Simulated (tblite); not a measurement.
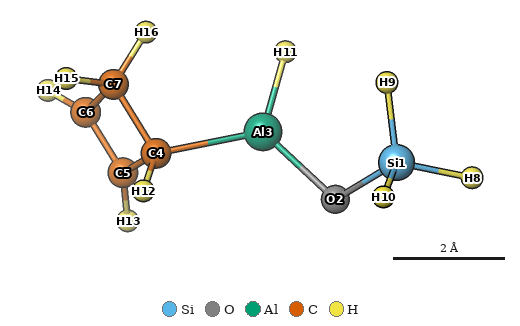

Figure 1. The input geometry (ball-and-stick view, seen at a tilt; atoms are numbered from 1 in the order of the input). Sticks mark near contacts. Bond lengths as drawn: Al–C 1.99 Å, Al–H 1.59 Å, Al–O 1.81 Å, C–C 1.29 to 1.47 Å, C–H 1.09 to 1.14 Å, H–Si 1.45 to 1.49 Å and O–Si 1.74 Å.

**Geometry relaxation of C4H9AlOSi**

The run: geometry relaxation of C4H9AlOSi. Method and program: GFN2-xTB geometry optimisation, gas phase (tblite 0.8.0).

It belongs to a series of runs on one base structure; here: C replaced by Si.

Output
```
step      E/eV     max force
  0    -544.91900    4.064
  1    -545.28338    3.699
  2    -545.48698    1.396
  3    -545.55695    0.774
  4    -545.60898    0.796
  5    -545.65185    0.675
  6    -545.68366    0.479
  7    -545.70492    0.549
  8    -545.72269    0.481
  9    -545.73641    0.403
 10    -545.75055    0.405
 11    -545.76668    0.476
 12    -545.78987    0.567
 13    -545.82052    0.610
 14    -545.85650    0.542
 15    -545.89307    0.434
 16    -545.93258    0.549
 17    -545.98631    0.780
 18    -546.03926    0.743
 19    -546.08487    0.594
 20    -546.08538    0.956
 21    -546.13521    0.350
 22    -546.14543    0.230
 23    -546.15920    0.213
 24    -546.16889    0.178
 25    -546.17394    0.126
 26    -546.17681    0.098
 27    -546.17817    0.098
 28    -546.17963    0.093
 29    -546.18133    0.089
 30    -546.18264    0.087
 31    -546.18326    0.064
 32    -546.18359    0.057
 33    -546.18397    0.058
 34    -546.18451    0.067
 35    -546.18515    0.075
 36    -546.18582    0.065
 37    -546.18648    0.067
 38    -546.18716    0.070
 39    -546.18786    0.076
 40    -546.18865    0.066
 41    -546.18966    0.082
 42    -546.19090    0.086
 43    -546.19198    0.067
 44    -546.19258    0.057
 45    -546.19284    0.046
 46    -546.19303    0.039
 47    -546.19323    0.038
 48    -546.19340    0.031
 49    -546.19352    0.030
 50    -546.19361    0.030
 51    -546.19372    0.030
 52    -546.19384    0.026
 53    -546.19393    0.020
 54    -546.19399    0.020
 55    -546.19404    0.022
 56    -546.19409    0.017
 57    -546.19413    0.015
 58    -546.19415    0.016
 59    -546.19417    0.015
 60    -546.19420    0.014
 61    -546.19423    0.012
 62    -546.19425    0.010
```

Trajectory as extended XYZ (Å, eV, eV/Å), 14 of the 63 frames kept, from step=0 to step=62
```
16
Properties=species:S:1:pos:R:3:forces:R:3 step=0 energy=-544.91900
Si    3.3909   -0.4788   -0.4761   -1.1170  -1.0080  -0.3470
O     1.8630   -0.9866   -1.1446    0.7180   2.2770   1.8290
Al    0.5947    0.1414   -0.5042    1.1820  -0.7970  -1.0240
C    -1.0417   -0.4590    0.4636    3.0860  -2.0740   0.6600
C    -2.1552   -0.5916   -0.4483   -0.5210  -2.9050  -2.7940
C    -2.7859    0.4359    0.0161   -2.6430   2.2610  -0.3050
C    -1.7514    0.7088    1.0136   -1.0280   2.3230   2.8980
H     4.4352   -0.5453   -1.4805   -0.1150  -0.0750  -0.3070
H     3.3226    0.8904    0.0579   -0.1230   0.0090   0.0040
H     3.7708   -1.3850    0.6432   -0.3120   0.1840  -0.3240
H     0.7543    1.6992   -0.7902   -0.0460  -0.5420   0.0560
H    -0.8667   -1.3231    1.1608   -0.2280   0.3870  -0.3260
H    -2.3920   -1.2966   -1.2604    0.2080   0.2390   0.4860
H    -3.7316    0.9193   -0.2439    0.4770  -0.0540   0.1390
H    -2.1810    0.5836    2.0585    0.8050   0.3040  -0.8340
H    -1.2337    1.6964    0.9232   -0.3420  -0.5290   0.1880
16
Properties=species:S:1:pos:R:3:forces:R:3 step=5 energy=-545.65185
Si    3.4028   -0.4993   -0.4730    0.4070   0.2850   0.1620
O     1.9080   -0.8322   -1.0252    0.1190  -0.0270  -0.0190
Al    0.6172    0.1233   -0.5610   -0.6430   0.1030   0.1790
C    -0.9900   -0.4815    0.4608   -0.0160  -0.3550   0.0960
C    -2.1648   -0.6180   -0.4787   -0.1310  -0.0560  -0.2140
C    -2.8069    0.4487   -0.0073   -0.0660  -0.0520  -0.0050
C    -1.7763    0.7278    1.0409   -0.0450   0.1930   0.3130
H     4.4034   -0.5598   -1.5128    0.0090  -0.1210  -0.3740
H     3.3158    0.8670    0.0520    0.1560   0.1370   0.1110
H     3.7340   -1.3855    0.6206   -0.0500  -0.3000   0.1870
H     0.7542    1.6330   -0.7945    0.0000   0.0220  -0.1530
H    -0.8825   -1.3311    1.1637   -0.0590   0.1850  -0.1900
H    -2.3898   -1.3210   -1.2692    0.0680   0.0090   0.0950
H    -3.7370    0.9416   -0.2462    0.1540  -0.0130  -0.0150
H    -2.1372    0.6077    2.0695    0.1840  -0.0010  -0.1830
H    -1.2585    1.6885    0.9489   -0.0840  -0.0070   0.0090
16
Properties=species:S:1:pos:R:3:forces:R:3 step=10 energy=-545.75055
Si    3.4789   -0.4697   -0.4443   -0.0100   0.0210   0.0240
O     1.9420   -0.7384   -0.9510    0.0660   0.0180   0.0860
Al    0.5521    0.1137   -0.5672    0.2230   0.1990  -0.0430
C    -1.0189   -0.5034    0.4611    0.0720   0.0350   0.0040
C    -2.1818   -0.6222   -0.4903   -0.0110  -0.1090   0.0880
C    -2.8133    0.4422   -0.0020   -0.1120   0.0610  -0.0300
C    -1.7830    0.7264    1.0456    0.0200  -0.0830  -0.0340
H     4.3768   -0.5971   -1.6029   -0.1920  -0.0250   0.1770
H     3.3770    0.9041    0.0875    0.3810  -0.1340   0.0270
H     3.7090   -1.4447    0.6360    0.0590   0.1210  -0.1960
H     0.7390    1.6207   -0.8410   -0.1990  -0.0420  -0.1020
H    -0.9042   -1.3404    1.1554   -0.0590  -0.1050   0.0530
H    -2.3836   -1.3411   -1.2696   -0.0750   0.0620   0.0250
H    -3.7179    0.9579   -0.2587   -0.0970   0.0940  -0.0510
H    -2.0994    0.6066    2.0776   -0.0910  -0.0550   0.0630
H    -1.2803    1.6943    0.9524    0.0240  -0.0570  -0.0910
16
Properties=species:S:1:pos:R:3:forces:R:3 step=14 energy=-545.85650
Si    3.5633   -0.4337   -0.4035    0.1190   0.0310  -0.0480
O     1.9982   -0.6182   -0.8272   -0.1330   0.1510   0.0530
Al    0.5468    0.1500   -0.5712   -0.3690   0.0600   0.2570
C    -1.0457   -0.5323    0.4647   -0.0200  -0.1300  -0.0360
C    -2.2288   -0.6432   -0.4613    0.0600   0.0630  -0.2430
C    -2.8487    0.4416    0.0070    0.0840  -0.0580  -0.0590
C    -1.7983    0.7064    1.0490   -0.0760   0.0390   0.0900
H     4.2786   -0.6621   -1.6685    0.0430   0.0960   0.2390
H     3.6608    0.9409    0.1717    0.2080  -0.4700  -0.1730
H     3.7218   -1.4941    0.5951    0.2270   0.1020  -0.0020
H     0.6201    1.6386   -0.9683   -0.1950  -0.0730  -0.0670
H    -0.9550   -1.3927    1.1596    0.0780   0.3210  -0.1940
H    -2.4130   -1.3458   -1.2621   -0.1580   0.0470   0.0930
H    -3.7197    1.0091   -0.2982    0.1600  -0.1810   0.1590
H    -2.0942    0.5711    2.0951   -0.0100   0.1890  -0.2370
H    -1.2939    1.6735    0.9067   -0.0190  -0.1880   0.1690
16
Properties=species:S:1:pos:R:3:forces:R:3 step=19 energy=-546.08487
Si    3.7106   -0.3896   -0.3555   -0.5390  -0.2490  -0.0150
O     2.0751   -0.2078   -0.4797    0.0280   0.2940   0.1760
Al    0.4569    0.2513   -0.4967    0.5140   0.0680  -0.0880
C    -1.1090   -0.5833    0.4309    0.0040   0.0630  -0.0090
C    -2.2851   -0.6593   -0.4953   -0.0560  -0.0600   0.0480
C    -2.8780    0.4256   -0.0031   -0.0290   0.0920  -0.0170
C    -1.8424    0.6540    1.0390    0.2180   0.1160  -0.0720
H     4.0983   -0.7467   -1.7080    0.2090   0.1340  -0.1990
H     4.3293    0.7897    0.2517   -0.0990   0.0220  -0.1410
H     3.8519   -1.5495    0.5060    0.1210  -0.1750   0.2270
H     0.2691    1.5906   -1.2505   -0.1690  -0.1840   0.0740
H    -1.0153   -1.4146    1.1230    0.1300  -0.3140   0.1280
H    -2.5562   -1.3698   -1.2494    0.0130  -0.1000  -0.2210
H    -3.6932    1.0454   -0.3081   -0.3490   0.0160   0.0010
H    -2.1094    0.5843    2.0847   -0.2590  -0.1690   0.1350
H    -1.3103    1.5887    0.8995    0.2640   0.4460  -0.0280
16
Properties=species:S:1:pos:R:3:forces:R:3 step=24 energy=-546.16889
Si    3.6968   -0.4336   -0.3565   -0.0220   0.0730   0.0370
O     2.0864   -0.1287   -0.4214    0.1180  -0.0660   0.0190
Al    0.4664    0.2681   -0.4901    0.0660  -0.0780   0.1130
C    -1.1034   -0.5870    0.4268   -0.0540   0.0820  -0.0080
C    -2.2922   -0.6636   -0.4930   -0.0280   0.1090   0.0300
C    -2.8727    0.4406   -0.0168    0.0840   0.0100   0.0180
C    -1.8251    0.6732    1.0300   -0.0630   0.0070  -0.0290
H     4.1212   -0.7237   -1.7254    0.0010   0.0230   0.0050
H     4.3373    0.7550    0.2156   -0.0400  -0.0140  -0.0790
H     3.8784   -1.5748    0.5340   -0.0190  -0.1000   0.0290
H     0.2132    1.5566   -1.2603   -0.1320   0.0730  -0.0950
H    -0.9966   -1.4330    1.1191    0.0080   0.0630  -0.0560
H    -2.5603   -1.3705   -1.2656    0.0530   0.0800   0.0890
H    -3.7336    1.0310   -0.2934    0.0640  -0.1340   0.0560
H    -2.1406    0.5744    2.0716   -0.0150  -0.0240  -0.1650
H    -1.2828    1.6249    0.9140   -0.0200  -0.1040   0.0350
16
Properties=species:S:1:pos:R:3:forces:R:3 step=29 energy=-546.18133
Si    3.7055   -0.4416   -0.3462    0.0160  -0.0440  -0.0660
O     2.0985   -0.1263   -0.4023   -0.0110  -0.0210   0.0210
Al    0.4779    0.2757   -0.4764    0.0000   0.0340  -0.0470
C    -1.1013   -0.5748    0.4236    0.0540  -0.0090  -0.0060
C    -2.2878   -0.6527   -0.4927    0.0510  -0.0180  -0.0490
C    -2.8668    0.4491   -0.0196   -0.0300  -0.0090  -0.0250
C    -1.8268    0.6769    1.0252    0.0150   0.0140   0.0430
H     4.1213   -0.7163   -1.7251   -0.0160  -0.0040   0.0640
H     4.3505    0.7510    0.1974    0.0120   0.0410   0.0110
H     3.8818   -1.5950    0.5372   -0.0170  -0.0060  -0.0220
H     0.1676    1.5502   -1.2786   -0.0200  -0.0530   0.0010
H    -0.9937   -1.4234    1.1086    0.0030   0.0050   0.0180
H    -2.5563   -1.3603   -1.2574    0.0150  -0.0320  -0.0460
H    -3.7428    1.0119   -0.2821   -0.0670   0.0330  -0.0020
H    -2.1589    0.5657    2.0532   -0.0270  -0.0120   0.0740
H    -1.2764    1.6187    0.9237    0.0210   0.0810   0.0300
16
Properties=species:S:1:pos:R:3:forces:R:3 step=33 energy=-546.18397
Si    3.7090   -0.4455   -0.3458   -0.0200   0.0240   0.0350
O     2.1009   -0.1298   -0.3939   -0.0130   0.0000  -0.0100
Al    0.4825    0.2789   -0.4795   -0.0080  -0.0210   0.0020
C    -1.0948   -0.5687    0.4223   -0.0180   0.0150   0.0180
C    -2.2785   -0.6477   -0.5003   -0.0060   0.0130   0.0210
C    -2.8663    0.4494   -0.0227    0.0160   0.0050   0.0150
C    -1.8274    0.6800    1.0282   -0.0110   0.0010  -0.0090
H     4.1205   -0.7172   -1.7214    0.0110  -0.0230  -0.0200
H     4.3500    0.7558    0.1923    0.0010  -0.0220   0.0020
H     3.8768   -1.6031    0.5339    0.0040   0.0080  -0.0160
H     0.1528    1.5400   -1.2849   -0.0010   0.0040  -0.0390
H    -0.9922   -1.4175    1.1078    0.0070   0.0000   0.0040
H    -2.5488   -1.3616   -1.2614    0.0490   0.0300  -0.0110
H    -3.7510    1.0077   -0.2777    0.0260  -0.0240   0.0030
H    -2.1651    0.5626    2.0569    0.0090  -0.0070  -0.0220
H    -1.2760    1.6256    0.9349   -0.0450  -0.0040   0.0260
16
Properties=species:S:1:pos:R:3:forces:R:3 step=38 energy=-546.18716
Si    3.7050   -0.4431   -0.3427    0.0050  -0.0390  -0.0550
O     2.0961   -0.1348   -0.3900    0.0090   0.0310  -0.0290
Al    0.4800    0.2766   -0.4882   -0.0070   0.0400  -0.0070
C    -1.0891   -0.5566    0.4307    0.0300  -0.0030   0.0070
C    -2.2638   -0.6389   -0.5015    0.0310  -0.0030  -0.0060
C    -2.8624    0.4504   -0.0212   -0.0210  -0.0140  -0.0020
C    -1.8333    0.6841    1.0358   -0.0140  -0.0150   0.0440
H     4.1212   -0.7308   -1.7164   -0.0070   0.0180   0.0050
H     4.3518    0.7548    0.1919   -0.0080  -0.0050   0.0110
H     3.8715   -1.6095    0.5213    0.0110  -0.0120   0.0440
H     0.1369    1.5234   -1.3159    0.0190  -0.0250  -0.0210
H    -0.9870   -1.4092    1.1117    0.0050   0.0160   0.0140
H    -2.5097   -1.3462   -1.2764   -0.0020   0.0190  -0.0030
H    -3.7536    0.9962   -0.2735   -0.0160   0.0240  -0.0210
H    -2.1718    0.5523    2.0603   -0.0450  -0.0180   0.0500
H    -1.2995    1.6401    0.9627    0.0120  -0.0130  -0.0310
16
Properties=species:S:1:pos:R:3:forces:R:3 step=43 energy=-546.19198
Si    3.6973   -0.4571   -0.3496    0.0250   0.0160   0.0600
O     2.0929   -0.1234   -0.4042    0.0370  -0.0110  -0.0250
Al    0.4768    0.2904   -0.5010    0.0490  -0.0120   0.0260
C    -1.0731   -0.5321    0.4535   -0.0520   0.0160   0.0230
C    -2.2280   -0.6198   -0.5038   -0.0270   0.0230  -0.0110
C    -2.8620    0.4454   -0.0138    0.0050  -0.0040   0.0180
C    -1.8544    0.6825    1.0656   -0.0240   0.0010  -0.0230
H     4.1230   -0.7442   -1.7172   -0.0090   0.0000  -0.0430
H     4.3465    0.7385    0.1932   -0.0110  -0.0290  -0.0080
H     3.8702   -1.6206    0.5232   -0.0370   0.0300  -0.0080
H     0.1205    1.4872   -1.3850    0.0000   0.0280  -0.0340
H    -0.9718   -1.3893    1.1270    0.0200  -0.0240   0.0090
H    -2.4432   -1.3078   -1.3039   -0.0020  -0.0210  -0.0100
H    -3.7578    0.9824   -0.2764    0.0290  -0.0220   0.0020
H    -2.2066    0.5284    2.0847    0.0040   0.0360  -0.0250
H    -1.3379    1.6485    0.9965   -0.0080  -0.0270   0.0490
16
Properties=species:S:1:pos:R:3:forces:R:3 step=48 energy=-546.19340
Si    3.7009   -0.4599   -0.3503   -0.0030   0.0160  -0.0200
O     2.0979   -0.1230   -0.4130   -0.0020  -0.0010  -0.0040
Al    0.4818    0.2924   -0.5013   -0.0130   0.0090  -0.0070
C    -1.0726   -0.5257    0.4604    0.0160  -0.0070  -0.0070
C    -2.2213   -0.6154   -0.5052    0.0050  -0.0100   0.0050
C    -2.8628    0.4435   -0.0119    0.0020  -0.0010  -0.0120
C    -1.8623    0.6816    1.0719    0.0040   0.0070   0.0140
H     4.1205   -0.7467   -1.7223    0.0020   0.0030   0.0070
H     4.3439    0.7357    0.1950    0.0190  -0.0090   0.0000
H     3.8597   -1.6208    0.5251   -0.0130  -0.0020   0.0070
H     0.1209    1.4798   -1.4052    0.0160  -0.0150   0.0110
H    -0.9658   -1.3863    1.1305    0.0010   0.0030  -0.0080
H    -2.4265   -1.3013   -1.3108   -0.0050   0.0010   0.0110
H    -3.7575    0.9778   -0.2783   -0.0130   0.0010  -0.0050
H    -2.2162    0.5292    2.0895   -0.0270  -0.0130   0.0080
H    -1.3483    1.6481    1.0145    0.0110   0.0170  -0.0010
16
Properties=species:S:1:pos:R:3:forces:R:3 step=52 energy=-546.19384
Si    3.7008   -0.4594   -0.3531   -0.0010  -0.0030   0.0200
O     2.0988   -0.1176   -0.4156    0.0010   0.0060   0.0010
Al    0.4817    0.2960   -0.5014    0.0060  -0.0130  -0.0040
C    -1.0704   -0.5229    0.4629   -0.0130   0.0170   0.0150
C    -2.2178   -0.6147   -0.5039    0.0010   0.0180  -0.0040
C    -2.8621    0.4435   -0.0128    0.0040   0.0080   0.0110
C    -1.8657    0.6820    1.0763   -0.0050   0.0020  -0.0090
H     4.1194   -0.7475   -1.7241    0.0040   0.0000  -0.0070
H     4.3554    0.7286    0.1958    0.0050  -0.0030  -0.0080
H     3.8537   -1.6196    0.5262   -0.0140   0.0080  -0.0110
H     0.1209    1.4722   -1.4158    0.0060   0.0080   0.0010
H    -0.9618   -1.3850    1.1303    0.0030  -0.0010   0.0050
H    -2.4207   -1.2981   -1.3119   -0.0010  -0.0130   0.0090
H    -3.7594    0.9745   -0.2800    0.0110  -0.0080   0.0010
H    -2.2285    0.5269    2.0914    0.0030  -0.0160  -0.0180
H    -1.3520    1.6501    1.0245   -0.0090  -0.0100  -0.0010
16
Properties=species:S:1:pos:R:3:forces:R:3 step=57 energy=-546.19413
Si    3.7015   -0.4590   -0.3536   -0.0020   0.0040  -0.0050
O     2.1004   -0.1137   -0.4164    0.0020   0.0020  -0.0010
Al    0.4825    0.2945   -0.5032    0.0020   0.0100   0.0020
C    -1.0696   -0.5189    0.4660    0.0060  -0.0080  -0.0110
C    -2.2143   -0.6117   -0.5041   -0.0020  -0.0120   0.0030
C    -2.8613    0.4449   -0.0133   -0.0020  -0.0050  -0.0070
C    -1.8685    0.6829    1.0780    0.0000  -0.0020   0.0020
H     4.1194   -0.7480   -1.7255    0.0030   0.0010   0.0060
H     4.3621    0.7262    0.1943    0.0000  -0.0040  -0.0060
H     3.8438   -1.6197    0.5249    0.0000  -0.0090   0.0020
H     0.1239    1.4690   -1.4210    0.0010   0.0050   0.0000
H    -0.9595   -1.3829    1.1313   -0.0040   0.0100   0.0060
H    -2.4163   -1.2992   -1.3090    0.0000  -0.0020   0.0020
H    -3.7599    0.9722   -0.2813   -0.0010   0.0070  -0.0040
H    -2.2352    0.5209    2.0898   -0.0010  -0.0050   0.0080
H    -1.3567    1.6513    1.0317   -0.0020   0.0070   0.0030
16
Properties=species:S:1:pos:R:3:forces:R:3 step=62 energy=-546.19425
Si    3.7016   -0.4591   -0.3538    0.0030  -0.0080   0.0000
O     2.1018   -0.1084   -0.4157   -0.0030  -0.0010   0.0000
Al    0.4832    0.2975   -0.5028   -0.0060   0.0050   0.0030
C    -1.0692   -0.5185    0.4654   -0.0020   0.0060   0.0080
C    -2.2147   -0.6136   -0.5034    0.0010   0.0030  -0.0010
C    -2.8616    0.4441   -0.0144    0.0000  -0.0020   0.0030
C    -1.8697    0.6824    1.0782   -0.0020   0.0030  -0.0010
H     4.1197   -0.7482   -1.7252    0.0010  -0.0030  -0.0020
H     4.3679    0.7233    0.1920    0.0000   0.0040   0.0020
H     3.8400   -1.6214    0.5239    0.0000   0.0000  -0.0020
H     0.1254    1.4700   -1.4233   -0.0010   0.0050   0.0030
H    -0.9596   -1.3799    1.1339    0.0070  -0.0020  -0.0010
H    -2.4162   -1.3021   -1.3073   -0.0010  -0.0030  -0.0010
H    -3.7590    0.9735   -0.2835    0.0030  -0.0040  -0.0020
H    -2.2371    0.5170    2.0897    0.0020   0.0000  -0.0070
H    -1.3600    1.6523    1.0350   -0.0020   0.0000   0.0010
```

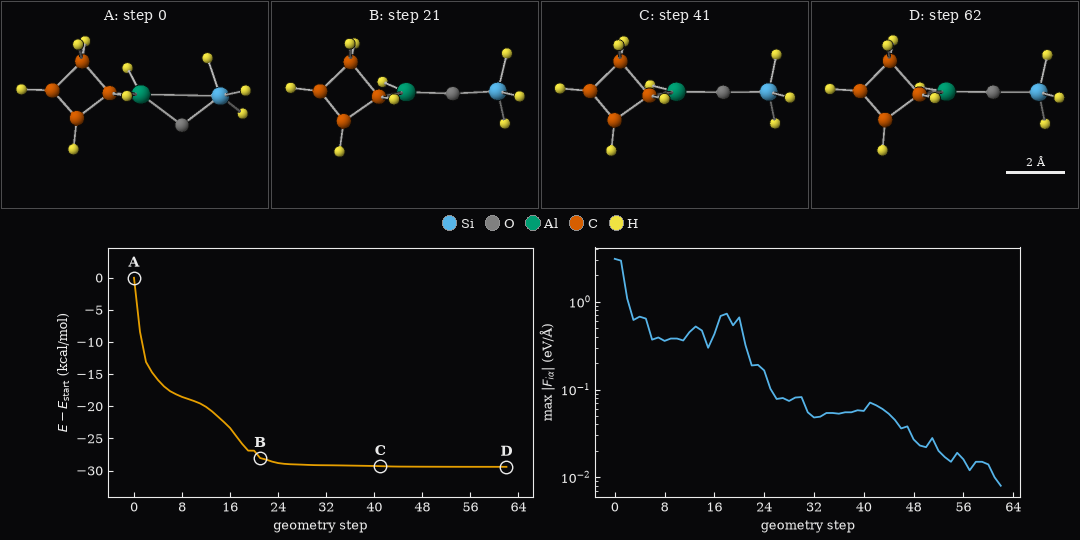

Figure 2. Frames of the relaxation (ball-and-stick view, seen at a tilt) above the curves, on which the letters mark them (steps are counted from 0).

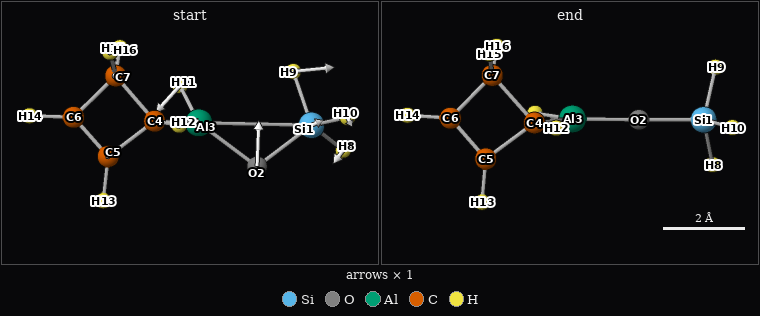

Figure 3. Before (left) and after (right) the relaxation, at one scale (ball-and-stick view, seen at a tilt). The white arrows give the displacements, at true length. Over 62 geometry steps the energy falls by 29.4 kcal/mol. Largest force component: 3.1 eV/Å at the start, 0.008 eV/Å at the end. O2 moves most after the best rigid fit: 1.16 Å. Largest moves by element: O 1.16 Å, H 1.07 Å, Si 0.33 Å, Al 0.19 Å, C 0.14 Å. Among the contacts that change: Si1–Al3 2.864 → 3.309 Å, O2–Al3 1.814 → 1.671 Å, Si1–O2 1.743 → 1.639 Å, C4–C7 1.473 → 1.568 Å. Among the angles that change: Si1–O2–Al3 107.2° → 178.1°, Al3–C4–H12 113.9° → 122.5°, C6–C7–H15 109.8° → 115.5°. (Atoms are counted from 1 in the order of the input.)

The run was set up as follows.

The input
```
{"job": {"kind": "relax", "xc": "GFN2-xTB", "basis": "xTB"}, "charge": 0, "multiplicity": 1}
Si     3.390900    -0.478800    -0.476100
O      1.863000    -0.986600    -1.144600
Al     0.594700     0.141400    -0.504200
C     -1.041700    -0.459000     0.463600
C     -2.155200    -0.591600    -0.448300
C     -2.785900     0.435900     0.016100
C     -1.751400     0.708800     1.013600
H      4.435200    -0.545300    -1.480500
H      3.322600     0.890400     0.057900
H      3.770800    -1.385000     0.643200
H      0.754300     1.699200    -0.790200
H     -0.866700    -1.323100     1.160800
H     -2.392000    -1.296600    -1.260400
H     -3.731600     0.919300    -0.243900
H     -2.181000     0.583600     2.058500
H     -1.233700     1.696400     0.923200
```

The first line tells a small driver script what to run in tblite; the rest is the geometry in Å.

Run as:
```bash
OMP_NUM_THREADS=1 python <driver script> task.json out
```

Results in brief

- outcome: converged
- total energy: −546.1942 eV
- hardware: 1 CPU thread, shared host
- wall time: 0.8 s
- peak memory: 0.18 GiB

Hardware used: one thread of Arm Neoverse N1. The machine was shared with other jobs.
